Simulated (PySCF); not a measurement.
C₁₂H₁₄N₂Zn

Input

```
{"job": {"kind": "uv", "xc": "PBE0", "basis": "def2-SVPD", "ip": false, "nstates": 15}, "charge": 0, "multiplicity": 1}
Zn     1.625509    -0.005007     1.118836
C      0.975965    -0.058038     3.008991
H     -0.121921     0.048817     3.069965
H      1.411819     0.743971     3.630642
H      1.231758    -1.008230     3.511411
C      3.190012     0.055550    -0.124069
H      2.879654    -0.014261    -1.181818
H      3.911523    -0.760919     0.055050
H      3.760415     0.996228    -0.020436
N      0.136816     1.320209     0.083895
C      0.226688     2.644058     0.129137
C     -0.681365     3.480793    -0.513233
C     -1.721134     2.893141    -1.229931
C     -1.811854     1.506830    -1.277294
C     -0.855581     0.739977    -0.600617
C     -0.866199    -0.744198    -0.589000
C     -1.851749    -1.506723    -1.227305
C     -1.780388    -2.893348    -1.159357
C     -0.732360    -3.486253    -0.459557
C      0.203575    -2.653267     0.146696
N      0.134434    -1.329099     0.079465
H      1.063916     3.050824     0.705301
H     -0.572659     4.564843    -0.451111
H     -2.457167     3.509436    -1.750855
H     -2.617940     1.032341    -1.836752
H     -2.668050    -1.028880    -1.768945
H     -2.539887    -3.506345    -1.649692
H     -0.639490    -4.570673    -0.381228
H      1.046122    -3.063935     0.712341
```

Command:

```sh
OMP_NUM_THREADS=2 python probes_run.py task.json out
```

Geometry: PBE0-D3(BJ)/def2-SVP.

Method: PBE0/def2-SVPD, SCF density, gas phase (PySCF).

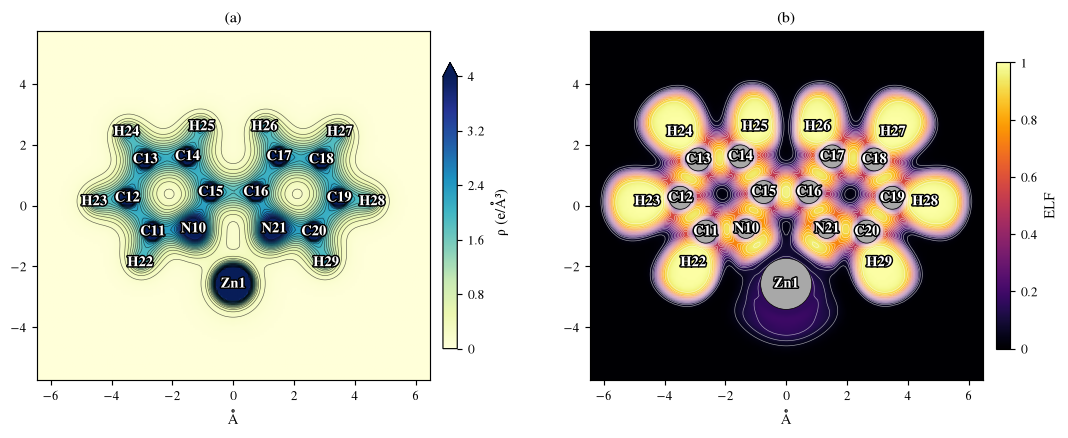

Figure 1. (a) total electron density; (b) electron localisation function on the plane of atoms C11, C12 and C13. Grey discs cover the atomic cores in the ELF map.

What does the map show?

Answer.
- Atoms in the plane: Zn, N, C and H.
- C–N (1.33 Å): ρ at the midpoint is about 2.5 e/Å³; the ELF peaks at about 0.95 between the atoms (a covalent bond).
- C–C (1.39 Å): ρ at the midpoint is about 2.1 e/Å³; the ELF peaks at about 0.95 between the atoms (a covalent bond).
- Zn–N (2.25 Å): the density is about 0.34 e/Å³ at the midpoint; the ELF peaks at about 0.95 in the valence shell of N, 0.6 Å from its nucleus, and is about 0.15 at the midpoint.
- C–H (1.09 Å): ρ is about 2 e/Å³ halfway; the ELF climbs to about 1 towards the hydrogen, as it does in any bond to H; an ordinary covalent bond to hydrogen.
- C–C (1.48 Å): ρ at the midpoint is about 1.8 e/Å³; the ELF peaks at about 0.95 between the atoms, as expected for a shared electron pair.

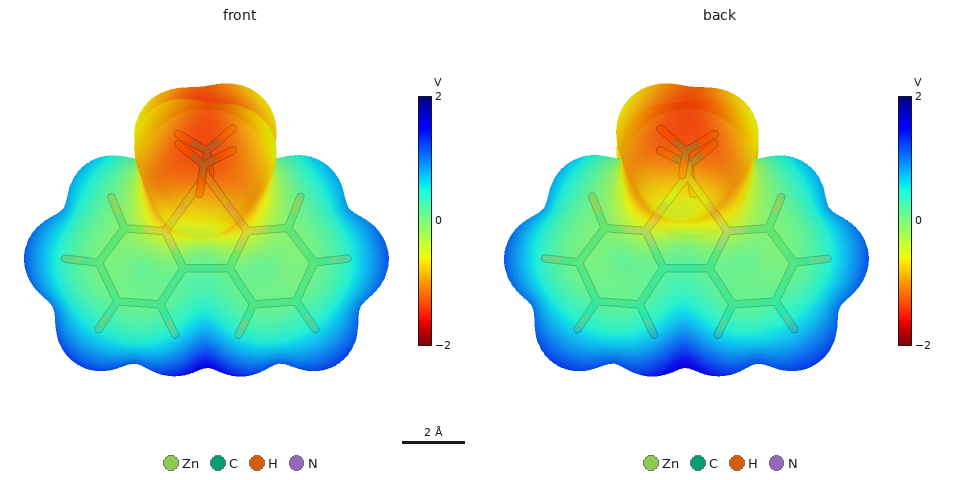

Figure 2. The molecular electrostatic potential painted on the density surface at 0.001 e/bohr³, seen from the front and from behind; red is negative and blue positive.

Where is the surface potential most negative and most positive?

Answer. The most negative region (about −1.4 V) lies over C2 and C6, the most positive (about +1.6 V) over H25 and H26.

Timing: the TDDFT PBE0/def2-SVPD run behind this (29 atoms in its input) needed 2.7 min of wall time on 2 threads of Intel Xeon 6975P-C, with a peak memory of 3.4 GiB. The host was shared, so the time is rough.
